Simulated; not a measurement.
**Geometry relaxation of AlSiH₃OF₄ (part 1 of 2)**

System: AlSiH₃OF₄.
Method: RKS PBE-D4/def2-SVP.

The input holds or restrains some coordinates. It belongs to a series of runs on one base structure; here: pulled along the bonds that form and break, towards end A. Figures and captions count atoms from 1; the log counts them from 0 in places.

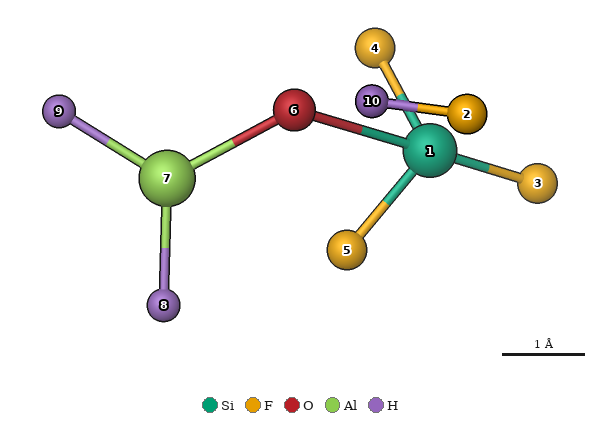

**Figure 1.** The starting structure (ball-and-stick view, seen at a tilt; atoms are numbered from 1 in the order of the input). Sticks mark near contacts. Bond lengths as drawn: Al–H 1.56 Å, Al–O 1.78 Å, F–H 1.18 Å, F–Si 1.59 Å and O–Si 1.98 Å.

### The input
```yaml
crystal:
  periodic: [false, false, false]
  atoms:
    - { symbol: Si, position_ang: [0.0, 0.0, 0.0] }
    - { symbol: F, position_ang: [0.0, 0.0, 1.94] }
    - { symbol: F, position_ang: [1.4994, 0.0, -0.5295] }
    - { symbol: F, position_ang: [-0.7489, 1.2974, -0.5295] }
    - { symbol: F, position_ang: [-0.7489, -1.2974, -0.5295] }
    - { symbol: O, position_ang: [-1.879, 0.0, 0.6243] }
    - { symbol: Al, position_ang: [-3.1927, -0.9643, -0.0916] }
    - { symbol: H, position_ang: [-2.9236, -2.4314, -0.5488] }
    - { symbol: H, position_ang: [-4.6133, -0.3425, -0.2619] }
    - { symbol: H, position_ang: [-1.1493, 0.0, 1.6846] }
basis:
  gaussian: { orbitals: def2-SVP }
hamiltonian:
  xc: pbe
  dispersion: d4
relax:
  f_tol: 0.15
  max_steps: 25
  restrain:
    - { distance: [0, 5], at: 2.88, k: 30.0 }
    - { distance: [9, 1], at: 2.12, k: 30.0 }
    - { distance: [0, 1], at: 1.59, k: 30.0 }
    - { distance: [9, 5], at: 1.01, k: 30.0 }
```

Machine: 4 threads of AMD EPYC (Zen 3), 32 GiB of memory available, shared host.

Run as:
```bash
dft run input.yaml --threads 4 --pin off --max-ram 5120MiB --backend cpu --events-out ev --progress --plain --runs-dir out
```

### What the program printed
```
The last accepted step is kept in [file] (removed where the run ends without a failure and the disk answers)
Engine: dft, x86_64-unknown-linux-gnu
Functional definition: PBE
  parameter kappa = 0.804
  parameter beta = 0.06672455060314922
  exchange = pbe_x(kappa = kappa, mu = beta*pi^2/3)
  correlation = pbe_c(beta = beta)
1298 factors; their error is unknown
mean field evaluation 1: about -27395.4689 eV, gradient 8.1e1 eV
mean field evaluation 2: about -27276.2689 eV, gradient 2.0e2 eV
mean field evaluation 4: about -27406.3177 eV, gradient 1.5e1 eV
mean field evaluation 8: about -27406.8706 eV, gradient 1.6e-1 eV
mean field evaluation 16: about -27406.7884 eV, gradient 1.7e-3 eV
mean field -27406.78843174 eV, -1007.1808978782 hartree, gradient 3.4e-5 eV, S^2 0.000000; 0 other end points of the search recorded, 0 dependent functions left out
the calculation of the forces begins
reference -27406.78847342 eV, -1007.1808994097 hartree; 37, 37 occupied and 84, 84 virtual orbitals, 1298 factors
relax step   1: F+E_penalty+E_count = -27407.01724532 eV  Δ(F+E_penalty+E_count) = +0.000e0 eV  max|allowed force component| = 5.002e0 eV/Å  E_restraint = 28.46879209 eV  max|allowed force component, restraints' pulls added| = 3.464e1 eV/Å  Δτ_max = 0.0000 Å  (29 SCF iters, accepted)
  distance Si 0 - O 5 = 1.9800 Å
  distance H 9 - F 1 = 1.1773 Å
  distance Si 0 - F 1 = 1.9400 Å
  distance H 9 - O 5 = 1.2871 Å
these checks for a lower state are left out or cut short: starts, cluster_reference, orbital_swaps, neighbouring_geometries, increment
1298 factors; their error is unknown
mean field -27408.26158214 eV, -1007.2350351567 hartree, gradient 1.8e-5 eV, S^2 0.000000; 0 other end points of the search recorded, 0 dependent functions left out
[... from here on the field's lines of each further geometry are left out, up to the last ...]
relax step   2: F+E_penalty+E_count = -27408.49477563 eV  Δ(F+E_penalty+E_count) = -1.478e0 eV  max|allowed force component| = 4.207e0 eV/Å  E_restraint = 14.42020416 eV  max|allowed force component, restraints' pulls added| = 2.497e1 eV/Å  Δτ_max = 0.1909 Å  (34 SCF iters, accepted)
relax step   3: F+E_penalty+E_count = -27409.38632159 eV  Δ(F+E_penalty+E_count) = -8.915e-1 eV  max|allowed force component| = 5.618e0 eV/Å  E_restraint = 4.66573694 eV  max|allowed force component, restraints' pulls added| = 1.162e1 eV/Å  Δτ_max = 0.1947 Å  (35 SCF iters, accepted)
relax step   4: F+E_penalty+E_count = -27409.84355564 eV  Δ(F+E_penalty+E_count) = -4.572e-1 eV  max|allowed force component| = 4.226e0 eV/Å  E_restraint = 0.56968258 eV  max|allowed force component, restraints' pulls added| = 5.859e0 eV/Å  Δτ_max = 0.1922 Å  (35 SCF iters, accepted)
relax step   5: F+E_penalty+E_count = -27410.22907121 eV  Δ(F+E_penalty+E_count) = -3.855e-1 eV  max|allowed force component| = 1.011e0 eV/Å  E_restraint = 0.02230715 eV  max|allowed force component, restraints' pulls added| = 1.048e0 eV/Å  Δτ_max = 0.1945 Å  (28 SCF iters, accepted)
relax step   6: F+E_penalty+E_count = -27410.34791553 eV  Δ(F+E_penalty+E_count) = -1.188e-1 eV  max|allowed force component| = 6.782e-1 eV/Å  E_restraint = 0.01701728 eV  max|allowed force component, restraints' pulls added| = 6.809e-1 eV/Å  Δτ_max = 0.1999 Å  (28 SCF iters, accepted)
relax step   7: F+E_penalty+E_count = -27410.40039484 eV  Δ(F+E_penalty+E_count) = -5.248e-2 eV  max|allowed force component| = 9.394e-1 eV/Å  E_restraint = 0.00899409 eV  max|allowed force component, restraints' pulls added| = 5.272e-1 eV/Å  Δτ_max = 0.1938 Å  (28 SCF iters, accepted)
relax step   8: F+E_penalty+E_count = -27410.47692897 eV  Δ(F+E_penalty+E_count) = -7.653e-2 eV  max|allowed force component| = 7.315e-1 eV/Å  E_restraint = 0.01051534 eV  max|allowed force component, restraints' pulls added| = 2.764e-1 eV/Å  Δτ_max = 0.1995 Å  (27 SCF iters, accepted)
relax step   9: F+E_penalty+E_count = -27410.53604719 eV  Δ(F+E_penalty+E_count) = -5.912e-2 eV  max|allowed force component| = 5.373e-1 eV/Å  E_restraint = 0.01359355 eV  max|allowed force component, restraints' pulls added| = 3.162e-1 eV/Å  Δτ_max = 0.1964 Å  (28 SCF iters, accepted)
relax step  10: F+E_penalty+E_count = -27410.57799631 eV  Δ(F+E_penalty+E_count) = -4.195e-2 eV  max|allowed force component| = 5.713e-1 eV/Å  E_restraint = 0.01407111 eV  max|allowed force component, restraints' pulls added| = 3.738e-1 eV/Å  Δτ_max = 0.1965 Å  (29 SCF iters, accepted)
relax step  11: F+E_penalty+E_count = -27410.62012097 eV  Δ(F+E_penalty+E_count) = -4.212e-2 eV  max|allowed force component| = 6.753e-1 eV/Å  E_restraint = 0.01290125 eV  max|allowed force component, restraints' pulls added| = 3.865e-1 eV/Å  Δτ_max = 0.1961 Å  (29 SCF iters, accepted)
relax step  12: F+E_penalty+E_count = -27410.60910708 eV  Δ(F+E_penalty+E_count) = +1.101e-2 eV  max|allowed force component| = 7.801e-1 eV/Å  E_restraint = 0.01380003 eV  max|allowed force component, restraints' pulls added| = 6.933e-1 eV/Å  Δτ_max = 0.1911 Å  (30 SCF iters, rejected (line search))
relax step  13: F+E_penalty+E_count = -27410.64567943 eV  Δ(F+E_penalty+E_count) = -2.556e-2 eV  max|allowed force component| = 7.249e-1 eV/Å  E_restraint = 0.01239792 eV  max|allowed force component, restraints' pulls added| = 2.421e-1 eV/Å  Δτ_max = 0.0939 Å  (28 SCF iters, accepted)
the calculation of the forces begins
reference -27410.41778505 eV, -1007.3142741519 hartree; 37, 37 occupied and 84, 84 virtual orbitals, 1298 factors
relax step  14: F+E_penalty+E_count = -27410.65501806 eV  Δ(F+E_penalty+E_count) = -9.339e-3 eV  max|allowed force component| = 7.362e-1 eV/Å  E_restraint = 0.01176872 eV  max|allowed force component, restraints' pulls added| = 1.011e-1 eV/Å  Δτ_max = 0.1000 Å  (28 SCF iters, accepted)
  distance Si 0 - O 5 = 2.8678 Å
  distance H 9 - F 1 = 2.1290 Å
  distance Si 0 - F 1 = 1.6009 Å
  distance H 9 - O 5 = 0.9891 Å
1298 factors; their error is unknown
mean field evaluation 128: about -27410.4177 eV, gradient 5.8e-3 eV
```

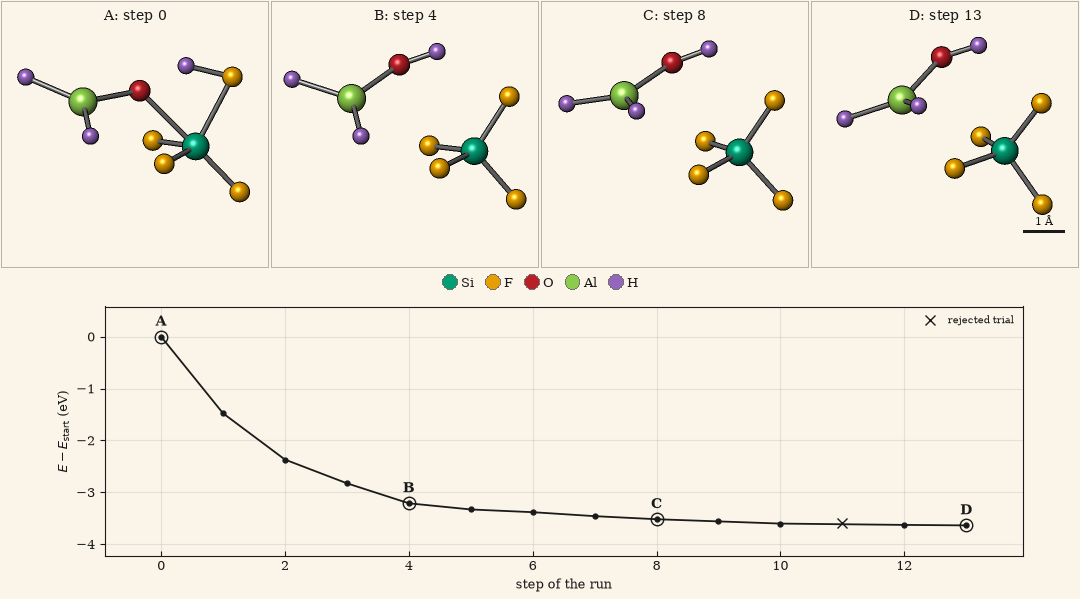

**Figure 2.** Frames of the restrained relaxation (ball-and-stick view, seen at a tilt) above the curves, on which the letters mark them (the first geometry is step 0 here and step 1 in the log).

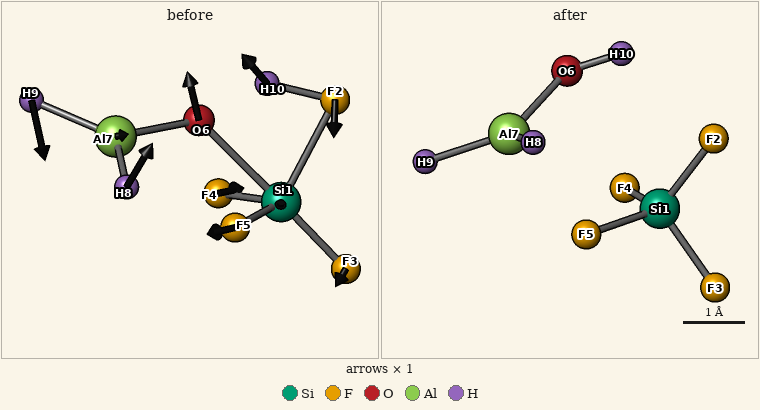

**Figure 3.** Before (left) and after (right) the restrained relaxation, at one scale (ball-and-stick view, seen at a tilt). The black arrows give the displacements, at true length. The atom that moves furthest after the best rigid fit is H9 (1.06 Å). By element the largest moves are H 1.06 Å, O 0.86 Å, F 0.68 Å, Al 0.24 Å, Si 0.21 Å. Distances before and after: F2–H10 1.177 → 2.129 Å, Si1–O6 1.980 → 2.868 Å, Si1–F2 1.940 → 1.601 Å, O6–H10 1.287 → 0.989 Å. New bonds form: O6–H10 (1.29 → 0.99 Å). Bonds break: Si1–O6 (1.98 → 2.87 Å). Among the angles that change: F3–Si1–F5 109.5° → 104.6°, O6–Al7–H9 120.0° → 115.4°, F2–Si1–F4 109.5° → 114.1°. The energy falls by 3.638 eV in 13 geometry steps. Largest force component: 5 eV/Å at the start, 0.74 eV/Å at the end. The line search rejected the trial step at point 11 (counted from 0) and went back. (Atoms are counted from 1 in the order of the input.)

```
mean field -27410.41774237 eV, -1007.3142725835 hartree, gradient 1.6e-5 eV, S^2 0.000000; 1 other end points of the search recorded, 0 dependent functions left out
the calculation of the forces begins
reference -27410.41778505 eV, -1007.3142741519 hartree; 37, 37 occupied and 84, 84 virtual orbitals, 1298 factors
Total energy: -27410.65506074 eV, -1007.3229938730 hartree
Atom 0 at     0.070353     0.141715    -0.097126 Å, force    -0.339316     0.079247    -0.128312 eV/Å
Atom 1 at     0.198848    -0.339985     1.424193 Å, force     0.242143    -0.100418     0.155543 eV/Å
Atom 2 at     1.477288    -0.142537    -0.811875 Å, force    -0.060363     0.012652    -0.002211 eV/Å
Atom 3 at    -0.299667     1.684871    -0.262449 Å, force     0.032274    -0.052660     0.006255 eV/Å
Atom 4 at    -1.010593    -0.798883    -0.919038 Å, force     0.069114     0.034571     0.064610 eV/Å
Atom 5 at    -2.454309     0.048071     1.259981 Å, force     0.736166    -0.160630     0.343388 eV/Å
Atom 6 at    -3.032095    -1.048510     0.021935 Å, force    -0.016648    -0.101120    -0.047985 eV/Å
Atom 7 at    -2.935545    -2.623262     0.289798 Å, force     0.019599     0.015406    -0.000496 eV/Å
Atom 8 at    -3.914236    -0.380214    -1.123893 Å, force     0.023701     0.032461     0.056758 eV/Å
Atom 9 at    -1.856344    -0.279465     1.976574 Å, force    -0.706670     0.240491    -0.447551 eV/Å
Dipole moment:     0.363087    -0.056947     0.092115 e Å
```

### Trajectory as extended XYZ (Å, eV, eV/Å), 14 frames, from step=1 to step=14
```
10
Properties=species:S:1:pos:R:3:forces:R:3 step=1 energy=-27407.01724
Si    0.0000    0.0000    0.0000   -3.8676   0.5804   2.3102
F     0.0000    0.0000    1.9400    1.6189   0.0254  -1.7062
F     1.4994    0.0000   -0.5295    0.4298  -0.0714   0.5210
F    -0.7489    1.2974   -0.5295    2.5284   3.0074  -2.2010
F    -0.7489   -1.2974   -0.5295    2.8291  -3.6171  -2.8174
O    -1.8790    0.0000    0.6243   -1.6875  -0.2656   5.0023
Al   -3.1927   -0.9643   -0.0916    0.9399   0.4857   0.7041
H    -2.9236   -2.4314   -0.5488   -0.0898  -0.5169  -0.0987
H    -4.6133   -0.3425   -0.2619   -0.3823   0.3835  -0.0085
H    -1.1493    0.0000    1.6846   -2.3188  -0.0115  -1.7059
```

The PBE-D4/def2-SVP relaxation behind this (10 atoms in its input) took 21 s of wall time on 4 threads of AMD EPYC 7R43 (Zen 3). The machine was shared, so the time is rough. The program was a development build.
